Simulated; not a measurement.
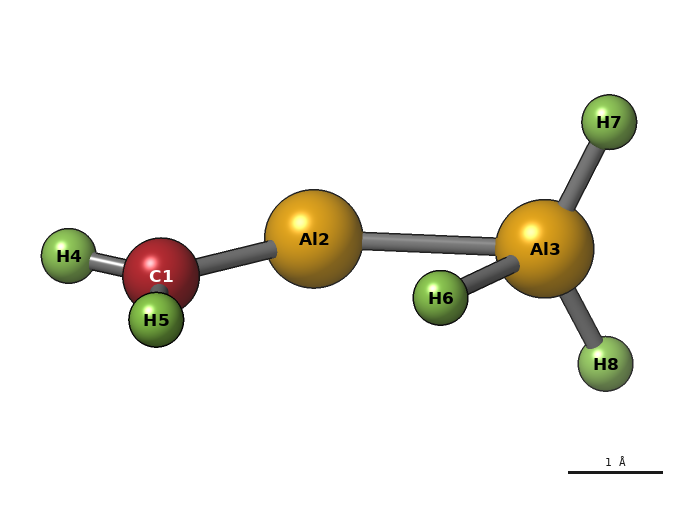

The atoms are numbered. State: neutral, doublet. Computed geometry: PBE0-D4/def2-TZVP optimisation. No frequency run is at hand to confirm it as a minimum.

What are the angles Al2–C1–H4, Al2–C1–H5, H4–C1–H5, C1–Al2–Al3, Al2–Al3–H6, Al2–Al3–H7, H6–Al3–H7, H7–Al3–H8?

```tsv
angle	degrees
Al2–C1–H4	123.1
Al2–C1–H5	124.8
H4–C1–H5	112.1
C1–Al2–Al3	143.9
Al2–Al3–H6	53.4
Al2–Al3–H7	114.5
H6–Al3–H7	110.9
H7–Al3–H8	128.0
```

Time and hardware: a run of the PBE0-D4/def2-TZVP calculation behind this (8 atoms in its input) took 72 s on 2 threads of Arm Neoverse V2. The host was shared with other jobs. The program was a development build.
